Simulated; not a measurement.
# As5S: a trial structure relaxed, part 2 of 3

Aim: relax a trial structure of As5S and see where it ends.

DFT PBE, scalar-relativistic, plane waves, PAW. Earlier steps stand in the parts before.

**3. Rough relaxation on the coarse mesh**

The input, input.yaml:

```yaml
crystal:
  lattice:
    - [0.0, 4.15744741, 4.15744741]
    - [4.15744741, 0.0, 4.15744741]
    - [4.15744741, 4.15744741, 0.0]
  atoms:
    - { symbol: As, position: [0.375, 0.375, 0.875] }
    - { symbol: As, position: [0.375, 0.875, 0.375] }
    - { symbol: As, position: [0.875, 0.375, 0.375] }
    - { symbol: As, position: [0.375, 0.375, 0.375] }
    - { symbol: As, position: [0.75, 0.75, 0.75] }
    - { symbol: S, position: [0.0, 0.0, 0.0] }
basis:
  ecutwfc: 420
kpoints:
  mp_grid: { grid: [4, 4, 4] }
hamiltonian:
  xc: pbe
scf:
  occupations: { method: gaussian, width: 0.1 }
  lower_state_search: "off"
output:
  forces: true
  stress: true
  eigenvalues: true
relax:
  adjacent_minimum: "off"
  f_tol: 0.04
  max_steps: 70
  cell: { stress_tol: 0.4 }
```

On the command line:

```
> dft run input.yaml --threads 1 --pin off --max-ram 2560MiB --backend cpu --events-out ev --progress --plain --runs-dir out
```

Log:

```text
Warning: RAYON_NUM_THREADS=1 ignored (pool sized by the plan → 1); use --threads N
Engine: dft, x86_64-unknown-linux-gnu
Pseudopotentials: kind: paw
Pseudopotential: As, paw, valence charge 15, recommended cutoff 420 eV (normal), As.paw
Pseudopotential: S, paw, valence charge 6, recommended cutoff 420 eV (normal), S.paw
Functional definition: PBE
  parameter kappa = 0.804
  parameter beta = 0.06672455060314922
  exchange = pbe_x(kappa = kappa, mu = beta*pi^2/3)
  correlation = pbe_c(beta = beta)
Crystal: 6 atoms, lattice volume = 143.718 Å³
Basis set: ecut = 420 eV, 2741 PW (Γ), exchange–correlation on 80×80×80 points (8 copies of the dense FFT grid, shifted against one another)
Bands: 49, of which v1, the nominal top of the filled ones, is band 41 counted from 1 (40 counted from 0)
Symmetry: 24 space group operations
Space group: F-43m (ITA 216), of the structure as read, at distance tolerance 5.2e-5 Å
k-points: 8 of 64 (time reversal used)
Non-local potential: As, projectors of the file, l = 0: 2, l = 1: 2, l = 2: 3, l = 3: 1
Non-local potential: S, projectors of the file, l = 0: 2, l = 1: 2, l = 2: 2
PAW form: soft (Blöchl's): semilocal exchange-correlation on the pseudo side does not see the compensation charge
PAW one-centre angular grid: As, 590 points (default); XC on 64 Gauss nodes
PAW one-centre angular grid: S, 110 points (default); XC on 64 Gauss nodes
Initial density: superposition of atomic densities (neutral atoms: chi_scale 0, normalization atom), corrected by the library's trained network
Initial wavefunctions: pseudopotential atomic-orbital guess
Functional: x = pbe(κ = 0.804, μ = 0.2195149727645171), c = pbe(β = 0.06672455060314922)
SCF iter   1: F=—  HF=-25177.686344 eV  |F-HF|=—  |Δ(HF+E_count)|=         —  Δρ=4.11e-3  dr2=9.02e-2  ethr=1.77e-3  ⟨swp⟩=7.1  Hψ=1413  notcnv=0
preconditioner: auto → Kerker (q_TF=auto, 2.480 Å⁻¹)  [metal: Δε(μ)=0.009 eV  Ē_g=7.365 eV  σ=0.100 eV  W_gap=0.05  n_scr=26 (ndim 8)  ℏωp=17.2 eV  f_vac=0.000  D(μ)=9.61/eV (n_scr^D=112)]
SCF iter   2: F=—  HF=-25177.677888 eV  |F-HF|=—  |Δ(HF+E_count)|=   8.46e-3  Δρ=2.46e-3  dr2=3.45e-2  ethr=1.11e-4  ⟨swp⟩=1.0  Hψ=456  notcnv=0
SCF iter   3: F=—  HF=-25177.673839 eV  |F-HF|=—  |Δ(HF+E_count)|=   4.05e-3  Δρ=3.44e-4  dr2=3.59e-4  ethr=4.25e-5  ⟨swp⟩=1.2  Hψ=384  notcnv=0
SCF iter   4: F=—  HF=-25177.673707 eV  |F-HF|=—  |Δ(HF+E_count)|=   1.32e-4  Δρ=1.89e-4  dr2=6.03e-5  ethr=4.43e-7  ⟨swp⟩=2.0  Hψ=703  notcnv=0
SCF iter   5: F=—  HF=-25177.673690 eV  |F-HF|=—  |Δ(HF+E_count)|=   1.67e-5  Δρ=5.81e-5  dr2=9.71e-6  ethr=7.45e-8  ⟨swp⟩=2.0  Hψ=497  notcnv=0
SCF iter   6: F=—  HF=-25177.673690 eV  |F-HF|=—  |Δ(HF+E_count)|=   3.46e-7  Δρ=1.62e-5  dr2=4.69e-7  ethr=1.20e-8  ⟨swp⟩=2.0  Hψ=504  notcnv=0
SCF iter   7: F=-25177.673690 eV  HF=-25177.673690 eV  |F-HF|=4.76e-8  |Δ(HF+E_count)|=   1.85e-7  Δρ=4.43e-6  dr2=3.12e-8  ethr=1.23e-10  ⟨swp⟩=7.2  Hψ=1536  notcnv=0
SCF 1 converged in 7 iterations: F = -25177.673690 eV  dr2 = 3.12e-8
relax step   1: F+E_penalty+E_count = -25177.67369026 eV  Δ(F+E_penalty+E_count) = +0.000e0 eV  max|allowed force component| = 6.887e-2 eV/Å  Δτ_max = 0.0000 Å  P = -9.282 GPa  Ω = 143.718 Å³  (7 SCF iters, dr2 threshold 1.00e-7 eV, accepted)
Crystal: 6 atoms, lattice volume = 123.707 Å³
Basis set: ecut = 420 eV, 2421 PW (Γ), exchange–correlation on 80×80×80 points (8 copies of the dense FFT grid, shifted against one another)
Initial density: handed on by an earlier stage of this run
Initial wavefunctions: those handed on with the density
iter 1 solved again at ethr=6.08e-5 eV; its pass at ethr=3.10e-3 eV (dr2=4.92e-2 eV) is discarded
SCF iter   1: F=—  HF=-25178.504266 eV  |F-HF|=—  |Δ(HF+E_count)|=         —  Δρ=3.46e-3  dr2=5.00e-2  ethr=6.08e-5  ⟨swp⟩=1.0  Hψ=1712  notcnv=0
preconditioner: auto → Kerker (q_TF=auto, 2.542 Å⁻¹)  [metal: Δε(μ)=0.033 eV  Ē_g=8.175 eV  σ=0.100 eV  W_gap=0.18  n_scr=26 (ndim 8)  ℏωp=18.6 eV  f_vac=0.000  D(μ)=9.31/eV (n_scr^D=112)]
SCF iter   2: F=—  HF=-25178.499786 eV  |F-HF|=—  |Δ(HF+E_count)|=   4.48e-3  Δρ=2.22e-3  dr2=2.13e-2  ethr=6.08e-5  ⟨swp⟩=1.0  Hψ=392  notcnv=0
SCF iter   3: F=—  HF=-25178.496460 eV  |F-HF|=—  |Δ(HF+E_count)|=   3.33e-3  Δρ=5.35e-4  dr2=9.86e-4  ethr=2.62e-5  ⟨swp⟩=1.0  Hψ=392  notcnv=0
SCF iter   4: F=—  HF=-25178.496006 eV  |F-HF|=—  |Δ(HF+E_count)|=   4.55e-4  Δρ=2.81e-4  dr2=1.08e-4  ethr=1.22e-6  ⟨swp⟩=2.0  Hψ=678  notcnv=0
SCF iter   5: F=—  HF=-25178.496014 eV  |F-HF|=—  |Δ(HF+E_count)|=   8.73e-6  Δρ=5.67e-5  dr2=4.73e-6  ethr=1.34e-7  ⟨swp⟩=2.0  Hψ=519  notcnv=0
SCF iter   6: F=-25178.496015 eV  HF=-25178.496016 eV  |F-HF|=1.57e-7  |Δ(HF+E_count)|=   1.18e-6  Δρ=1.26e-5  dr2=1.97e-7  ethr=7.41e-10  ⟨swp⟩=5.6  Hψ=1548  notcnv=0
SCF 2 converged in 6 iterations: F = -25178.496015 eV  dr2 = 1.97e-7
relax step   2: F+E_penalty+E_count = -25178.49601538 eV  Δ(F+E_penalty+E_count) = -8.223e-1 eV  max|allowed force component| = 1.192e-1 eV/Å  Δτ_max = 0.0111 Å  P = -2.726 GPa  Ω = 123.707 Å³  energy of the carried Pulay correction = +2.355e-3 eV  (6 SCF iters, dr2 threshold 6.00e-7 eV, accepted)
Crystal: 6 atoms, lattice volume = 116.595 Å³
Basis set: ecut = 420 eV, 2229 PW (Γ), exchange–correlation on 80×80×80 points (8 copies of the dense FFT grid, shifted against one another)
iter 1 solved again at ethr=1.27e-5 eV; its pass at ethr=3.10e-3 eV (dr2=1.03e-2 eV) is discarded
SCF iter   1: F=—  HF=-25178.549605 eV  |F-HF|=—  |Δ(HF+E_count)|=         —  Δρ=2.31e-3  dr2=1.04e-2  ethr=1.27e-5  ⟨swp⟩=1.0  Hψ=1705  notcnv=0
preconditioner: auto → Kerker (q_TF=auto, 2.568 Å⁻¹)  [metal: Δε(μ)=0.095 eV  Ē_g=8.527 eV  σ=0.100 eV  W_gap=0.42  n_scr=26 (ndim 8)  ℏωp=19.1 eV  f_vac=0.000  D(μ)=7.88/eV (n_scr^D=64)]
SCF iter   2: F=—  HF=-25178.548827 eV  |F-HF|=—  |Δ(HF+E_count)|=   7.78e-4  Δρ=1.52e-3  dr2=4.86e-3  ethr=1.27e-5  ⟨swp⟩=1.0  Hψ=392  notcnv=0
SCF iter   3: F=—  HF=-25178.548107 eV  |F-HF|=—  |Δ(HF+E_count)|=   7.20e-4  Δρ=2.79e-4  dr2=1.94e-4  ethr=6.00e-6  ⟨swp⟩=2.0  Hψ=466  notcnv=0
SCF iter   4: F=—  HF=-25178.547990 eV  |F-HF|=—  |Δ(HF+E_count)|=   1.17e-4  Δρ=1.49e-4  dr2=1.76e-5  ethr=2.39e-7  ⟨swp⟩=2.1  Hψ=688  notcnv=0
SCF iter   5: F=—  HF=-25178.548000 eV  |F-HF|=—  |Δ(HF+E_count)|=   9.61e-6  Δρ=2.75e-5  dr2=1.09e-6  ethr=2.18e-8  ⟨swp⟩=2.0  Hψ=508  notcnv=0
SCF iter   6: F=-25178.548000 eV  HF=-25178.548000 eV  |F-HF|=1.69e-8  |Δ(HF+E_count)|=   1.86e-7  Δρ=7.14e-6  dr2=6.34e-8  ethr=7.41e-10  ⟨swp⟩=5.2  Hψ=1377  notcnv=0
SCF 3 converged in 6 iterations: F = -25178.548000 eV  dr2 = 6.34e-8
relax step   3: F+E_penalty+E_count = -25178.54799976 eV  Δ(F+E_penalty+E_count) = -5.198e-2 eV  max|allowed force component| = 7.502e-2 eV/Å  Δτ_max = 0.0279 Å  P = +1.634 GPa  Ω = 116.595 Å³  energy of the carried Pulay correction = +3.279e-3 eV  (6 SCF iters, dr2 threshold 6.00e-7 eV, accepted)
Crystal: 6 atoms, lattice volume = 118.800 Å³
Basis set: ecut = 420 eV, 2277 PW (Γ), exchange–correlation on 80×80×80 points (8 copies of the dense FFT grid, shifted against one another)
iter 1 solved again at ethr=2.86e-6 eV; its pass at ethr=3.10e-3 eV (dr2=2.32e-3 eV) is discarded
SCF iter   1: F=—  HF=-25178.567148 eV  |F-HF|=—  |Δ(HF+E_count)|=         —  Δρ=8.98e-4  dr2=2.26e-3  ethr=2.86e-6  ⟨swp⟩=1.1  Hψ=1682  notcnv=0
preconditioner: auto → Kerker (q_TF=auto, 2.560 Å⁻¹)  [metal: Δε(μ)=0.061 eV  Ē_g=8.410 eV  σ=0.100 eV  W_gap=0.33  n_scr=26 (ndim 8)  ℏωp=19.0 eV  f_vac=0.000  D(μ)=7.15/eV (n_scr^D=64)]
SCF iter   2: F=—  HF=-25178.566967 eV  |F-HF|=—  |Δ(HF+E_count)|=   1.80e-4  Δρ=5.76e-4  dr2=1.02e-3  ethr=2.79e-6  ⟨swp⟩=1.0  Hψ=392  notcnv=0
SCF iter   3: F=—  HF=-25178.566805 eV  |F-HF|=—  |Δ(HF+E_count)|=   1.62e-4  Δρ=9.87e-5  dr2=2.73e-5  ethr=1.26e-6  ⟨swp⟩=2.0  Hψ=460  notcnv=0
SCF iter   4: F=—  HF=-25178.566799 eV  |F-HF|=—  |Δ(HF+E_count)|=   6.25e-6  Δρ=6.34e-5  dr2=5.23e-6  ethr=3.37e-8  ⟨swp⟩=2.2  Hψ=684  notcnv=0
iter 5 did not close the SCF: its close was put off for the readings that it lacked (scf_convergence_deferred on its scf_iter line)
SCF iter   5: F=-25178.566799 eV  HF=-25178.566799 eV  |F-HF|=1.03e-8  |Δ(HF+E_count)|=   5.43e-8  Δρ=1.29e-5  dr2=2.26e-7  ethr=6.45e-9  ⟨swp⟩=2.0  Hψ=512  notcnv=0
SCF iter   6: F=-25178.566799 eV  HF=-25178.566799 eV  |F-HF|=8.00e-10  |Δ(HF+E_count)|=   3.28e-8  Δρ=2.79e-6  dr2=8.44e-9  ethr=2.79e-10  ⟨swp⟩=2.0  Hψ=1216  notcnv=0
SCF 4 converged in 6 iterations: F = -25178.566799 eV  dr2 = 8.44e-9
relax step   4: F+E_penalty+E_count = -25178.56679862 eV  Δ(F+E_penalty+E_count) = -1.880e-2 eV  max|allowed force component| = 7.807e-2 eV/Å  Δτ_max = 0.0119 Å  P = +0.324 GPa  Ω = 118.800 Å³  energy of the carried Pulay correction = +2.987e-3 eV  (6 SCF iters, dr2 threshold 6.00e-7 eV, accepted)
Crystal: 6 atoms, lattice volume = 120.216 Å³
Basis set: ecut = 420 eV, 2397 PW (Γ), exchange–correlation on 80×80×80 points (8 copies of the dense FFT grid, shifted against one another)
iter 1 solved again at ethr=1.42e-5 eV; its pass at ethr=3.10e-3 eV (dr2=1.15e-2 eV) is discarded
SCF iter   1: F=—  HF=-25178.581291 eV  |F-HF|=—  |Δ(HF+E_count)|=         —  Δρ=2.44e-3  dr2=1.12e-2  ethr=1.42e-5  ⟨swp⟩=1.5  Hψ=1466  notcnv=0
preconditioner: auto → Resta (q_TF=auto, 2.555 Å⁻¹)  ε∞=6.1  [insulator: Δε(μ)=0.179 eV  Ē_g=8.390 eV  σ=0.100 eV  W_gap=0.79  n_scr=26 (ndim 8)  ℏωp=18.9 eV  f_vac=0.000  D(μ)=4.59/eV (n_scr^D=26)  ε∞_Penn≈6.1]
SCF iter   2: F=—  HF=-25178.580273 eV  |F-HF|=—  |Δ(HF+E_count)|=   1.02e-3  Δρ=1.44e-3  dr2=3.62e-3  ethr=1.38e-5  ⟨swp⟩=1.0  Hψ=392  notcnv=0
SCF iter   3: F=—  HF=-25178.579863 eV  |F-HF|=—  |Δ(HF+E_count)|=   4.10e-4  Δρ=1.38e-4  dr2=1.88e-5  ethr=4.47e-6  ⟨swp⟩=2.0  Hψ=471  notcnv=0
SCF iter   4: F=—  HF=-25178.579874 eV  |F-HF|=—  |Δ(HF+E_count)|=   1.05e-5  Δρ=2.56e-5  dr2=1.08e-6  ethr=2.32e-8  ⟨swp⟩=2.0  Hψ=715  notcnv=0
iter 5 did not close the SCF: its close was put off for the readings that it lacked (scf_convergence_deferred on its scf_iter line)
SCF iter   5: F=-25178.579873 eV  HF=-25178.579873 eV  |F-HF|=1.28e-8  |Δ(HF+E_count)|=   6.30e-7  Δρ=1.19e-5  dr2=1.58e-7  ethr=1.33e-9  ⟨swp⟩=2.0  Hψ=719  notcnv=0
SCF iter   6: F=-25178.579873 eV  HF=-25178.579873 eV  |F-HF|=3.65e-9  |Δ(HF+E_count)|=   3.01e-8  Δρ=4.01e-6  dr2=1.70e-8  ethr=1.95e-10  ⟨swp⟩=1.0  Hψ=1143  notcnv=0
SCF 5 converged in 6 iterations: F = -25178.579873 eV  dr2 = 1.70e-8
relax step   5: F+E_penalty+E_count = -25178.57987291 eV  Δ(F+E_penalty+E_count) = -1.307e-2 eV  max|allowed force component| = 3.805e-3 eV/Å  Δτ_max = 0.0376 Å  P = +0.187 GPa  Ω = 120.216 Å³  energy of the carried Pulay correction = +2.802e-3 eV  (6 SCF iters, dr2 threshold 3.81e-7 eV, accepted)
Initial wavefunctions: pseudopotential atomic-orbital guess (no wavefunctions were taken with the density)
iter 1 solved again at ethr=1.91e-8 eV; its pass at ethr=3.10e-3 eV (dr2=1.55e-5 eV) is discarded
SCF iter   1: F=—  HF=-25178.577446 eV  |F-HF|=—  |Δ(HF+E_count)|=         —  Δρ=7.68e-5  dr2=1.91e-6  ethr=1.91e-8  ⟨swp⟩=3.0  Hψ=2278  notcnv=0
preconditioner: auto → Resta (q_TF=auto, 2.555 Å⁻¹)  ε∞=6.1  [insulator: Δε(μ)=0.183 eV  Ē_g=8.386 eV  σ=0.100 eV  W_gap=0.80  n_scr=26 (ndim 8)  ℏωp=18.9 eV  f_vac=0.000  D(μ)=4.34/eV (n_scr^D=26)  ε∞_Penn≈6.1]
SCF iter   2: F=—  HF=-25178.577453 eV  |F-HF|=—  |Δ(HF+E_count)|=   6.41e-6  Δρ=5.61e-5  dr2=1.68e-6  ethr=2.36e-9  ⟨swp⟩=2.0  Hψ=719  notcnv=0
SCF iter   3: F=—  HF=-25178.577454 eV  |F-HF|=—  |Δ(HF+E_count)|=   7.31e-7  Δρ=2.43e-5  dr2=3.30e-7  ethr=2.07e-9  ⟨swp⟩=1.6  Hψ=400  notcnv=0
SCF iter   4: F=—  HF=-25178.577454 eV  |F-HF|=—  |Δ(HF+E_count)|=   2.37e-8  Δρ=2.85e-6  dr2=7.08e-9  ethr=4.07e-10  ⟨swp⟩=2.0  Hψ=519  notcnv=0
iter 5 did not close the SCF: its close was put off for the readings that it lacked (scf_convergence_deferred on its scf_iter line)
SCF iter   5: F=-25178.577454 eV  HF=-25178.577454 eV  |F-HF|=5.82e-11  |Δ(HF+E_count)|=  5.02e-10  Δρ=2.60e-7  dr2=8.96e-11  ethr=8.74e-12  ⟨swp⟩=2.0  Hψ=717  notcnv=0
SCF iter   6: F=-25178.577454 eV  HF=-25178.577454 eV  |F-HF|=1.46e-11  |Δ(HF+E_count)|=    0.00e0  Δρ=1.05e-7  dr2=1.46e-11  ethr=1.00e-12  ⟨swp⟩=2.0  Hψ=1102  notcnv=0
SCF 6 converged in 6 iterations: F = -25178.577454 eV  dr2 = 1.46e-11
relax step   6: F+E_penalty+E_count = -25178.57745360 eV  Δ(F+E_penalty+E_count) = +2.419e-3 eV  max|allowed force component| = 3.881e-3 eV/Å  Δτ_max = 0.0000 Å  P = +0.183 GPa  Ω = 120.216 Å³  stress off target by 1.83e-1 GPa  SCF on the basis re-selected at this cell (its energy is not comparable with the rows above)  (6 SCF iters)
basis re-selected at this cell: Δ(F+E_penalty+E_count) = +2.419e-3 eV, ΔP = -0.005 GPa vs the last step (what re-selecting the basis moved, of the pressure what is left beyond the Pulay correction that the steps carried, after the strain that the cell walked since its last selection, with what the two solves' SCF thresholds leave and, on support functions, any second-order correction that the steps lacked; it is no measure of the basis error at this ecutwfc). This SCF's stress stands 1.83e-1 GPa from its target on what of the cell is left free (relax.cell.stress_tol is 4.00e-1 GPa) and its largest allowed force component is 3.88e-3 eV/Å (relax.f_tol is 4.00e-2 eV/Å): within both
SCF converged after 6 iterations
Free energy (F): -25178.577454 eV
Harris-Foulkes:  -25178.577454 eV  (|F-HF|=1.46e-11)
Internal energy: -25178.555750 eV  (E = F + TS)
E sigma→0 (E₀):  -25178.566602 eV
Entropy (-TS):   -0.021703 eV (-3.617 meV/atom)
Fermi energy:    10.630770 eV
--- Per-component energies (eV) ---
  E_band       = -1141.353634
  E_kinetic    = 612.053879
  E_local      = -8532.472876  (includes V_loc(G=0)·N_el)
  E_nonlocal   = -3326.122441
  E_hartree    = 4710.347190
  E_xc         = -490.670570
  E_vxc        = -479.960810  (∫ρ·V_xc dr)
  E_paw        = -9770.261387  (= ΣΔE_a)
  E_vpaw       = 1164.454230  (= ΣTr[D̂ρ^β])
  E_aug_tail   = 0.000045  (compensation charges beyond the density's cutoff)
  E_ewald      = -8381.429591
  E_smearing   = -0.021703  (= −TS)
  E_closure    = -0.000000  (closes the sum)
  Σ components = -25178.577454   (vs F -25178.577454, Δ=0.00e0)
--- Forces (eV/Å), atoms counted from 1 ---
  atom   1  As     0.00388137     0.00388137    -0.00388137
  atom   2  As     0.00388137    -0.00388137     0.00388137
  atom   3  As    -0.00388137     0.00388137     0.00388137
  atom   4  As    -0.00388137    -0.00388137    -0.00388137
  atom   5  As    -0.00000000    -0.00000000     0.00000000
  atom   6  S      0.00000000     0.00000000    -0.00000000
  max |Σ_I F_I| component: 3.34e-17 eV/Å
--- Stress (GPa, compression-positive) ---
        0.182649       0.000000       0.000000
        0.000000       0.182649       0.000000
        0.000000       0.000000       0.182649
  P = ⅓ Tr σ = 0.1826 GPa (1.826 kbar)
--- Band table (eV; the first three rows and the last of 8) ---
  k-point 0: bands = ["-25.7509", "-25.7509", "-25.7508", "-25.7508", "-25.7508", "-25.7068", "-25.6912", "-25.6912", "-25.6866", "-25.6866", "-25.6866", "-25.6569", "-25.6569", "-25.6569", "-25.6360", "-25.6360", "-25.6360", "-25.6317", "-25.6317", "-25.6113", "-25.6113", "-25.6113", "-25.5913", "-25.5913", "-25.5913", "-4.4906", "-0.7877", "0.6227", "1.3136", "1.3136", "1.3136", "3.5291", "5.3375", "5.3375", "5.3375", "7.7387", "7.7387", "7.8754", "7.8754", "7.8754", "11.7896", "11.7896", "11.7896", "14.6683", "14.6683", "14.6683", "16.6601", "16.9771", "16.9771"]
  k-point 1: bands = ["-25.7509", "-25.7509", "-25.7508", "-25.7508", "-25.7508", "-25.7011", "-25.6889", "-25.6889", "-25.6833", "-25.6783", "-25.6783", "-25.6568", "-25.6548", "-25.6548", "-25.6376", "-25.6376", "-25.6360", "-25.6328", "-25.6328", "-25.6202", "-25.6129", "-25.6129", "-25.5997", "-25.5997", "-25.5913", "-4.1356", "-1.1506", "-0.3026", "0.9795", "1.1822", "1.1822", "4.3379", "5.5875", "5.5875", "6.8713", "6.9982", "6.9982", "9.0076", "9.7144", "9.7144", "10.2018", "11.2980", "11.2980", "13.2798", "13.2798", "14.4434", "14.7348", "16.4085", "16.4085"]
  k-point 2: bands = ["-25.7510", "-25.7510", "-25.7509", "-25.7508", "-25.7508", "-25.6969", "-25.6880", "-25.6880", "-25.6755", "-25.6650", "-25.6650", "-25.6565", "-25.6515", "-25.6515", "-25.6406", "-25.6406", "-25.6360", "-25.6337", "-25.6337", "-25.6323", "-25.6202", "-25.6202", "-25.6061", "-25.6061", "-25.5913", "-3.4931", "-2.1544", "-0.6087", "0.7837", "1.0686", "1.0686", "5.1347", "5.4266", "5.4266", "8.1978", "8.2704", "8.2704", "9.1027", "9.1027", "10.0239", "10.3901", "11.5886", "11.5886", "11.5932", "12.6961", "12.6961", "14.8041", "15.8605", "15.8605"]
  k-point 7: bands = ["-25.7511", "-25.7510", "-25.7509", "-25.7509", "-25.7507", "-25.6868", "-25.6829", "-25.6808", "-25.6743", "-25.6700", "-25.6646", "-25.6548", "-25.6520", "-25.6510", "-25.6411", "-25.6400", "-25.6380", "-25.6365", "-25.6333", "-25.6318", "-25.6224", "-25.6151", "-25.6101", "-25.6077", "-25.6056", "-3.0088", "-1.6768", "-1.6082", "-0.6102", "1.1100", "1.4688", "5.6766", "5.7378", "7.8726", "7.9353", "8.5529", "8.6736", "8.7572", "8.9797", "9.4684", "10.5280", "11.2709", "11.7298", "12.1091", "12.5477", "12.8937", "13.0352", "13.7679", "13.7866"]
--- Relaxed structure (5 steps of the walk, 5 accepted, 1 SCFs on fresh bases) ---
  F+E_penalty+E_count = -25178.57745360 eV   max|allowed force component| = 3.881e-3 eV/Å   (the final SCF, on the basis selected at the relaxed cell)
  cell:  # Å, volume = 120.2162 Å³
    - [-1.936241372500324e-32, 3.917217343028993, 3.9172173430289927]
    - [3.917217343028993, -8.407363854277724e-33, 3.9172173430289927]
    - [3.917217343028993, 3.917217343028993, -1.1668401955330903e-32]
  atoms:
    - { symbol: As, position: [0.3688502951964978, 0.3688502951964978, 0.8934491144105066] }
    - { symbol: As, position: [0.3688502951964979, 0.8934491144105067, 0.3688502951964977] }
    - { symbol: As, position: [0.8934491144105067, 0.3688502951964979, 0.3688502951964977] }
    - { symbol: As, position: [0.3688502951964978, 0.3688502951964978, 0.3688502951964978] }
    - { symbol: As, position: [0.75, 0.75, 0.7499999999999998] }
    - { symbol: S, position: [-1.7385702741184402e-19, 6.954281096473755e-20, 1.0431421644710635e-19] }
```

Run time: 49 s. Hardware: 1 thread of AMD EPYC (Zen 3), shared host; peak memory 0.4 GiB.

The steps of the relaxation:

| step | E - E(step 1) (eV/cell) | largest force component (eV/Å) | pressure (GPa) | volume (Å³) |
| --- | --- | --- | --- | --- |
| 1 | 0.0000 | 0.0689 | -9.28 | 143.72 |
| 2 | -0.8223 | 0.1192 | -2.73 | 123.71 |
| 3 | -0.8743 | 0.0750 | 1.63 | 116.59 |
| 4 | -0.8931 | 0.0781 | 0.32 | 118.80 |
| 5 | -0.9062 | 0.0038 | 0.19 | 120.22 |
| 6 | -0.9038 | 0.0039 | 0.18 | 120.22 |

Step 1 is the start. Step 6 repeats the geometry before it on a plane-wave basis chosen anew for that cell, so its energy need not be comparable with the rows above.

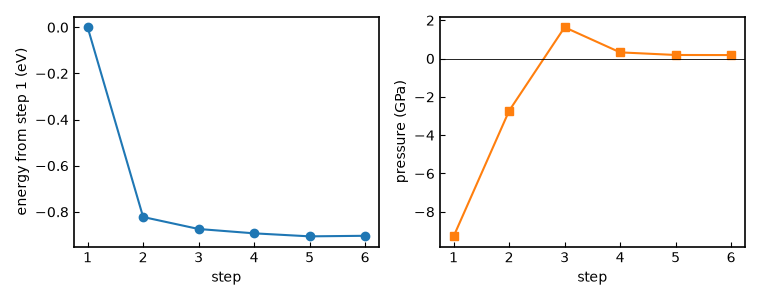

Energy and pressure along the relaxation.

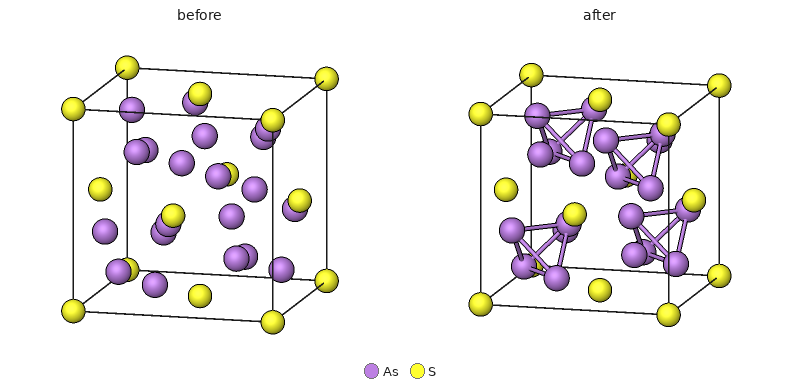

Before and after, at one scale.

Lengths and angles in the start's conventional setting:

|  | before | after | change |
| --- | --- | --- | --- |
| a (Å) | 8.315 | 7.834 | -5.8 % |
| b (Å) | 8.315 | 7.834 | -5.8 % |
| c (Å) | 8.315 | 7.834 | -5.8 % |
| volume (Å³/atom) | 23.95 | 20.04 | -16.4 % |
| shortest distance (Å) | 2.940 | 2.634 | -10.4 % |
| space group (0.01 Å) | F-43m | F-43m | same |

The run keeps the 24 symmetry operations of the start, so it could not have lowered the symmetry.

[end of part 2 of 3]
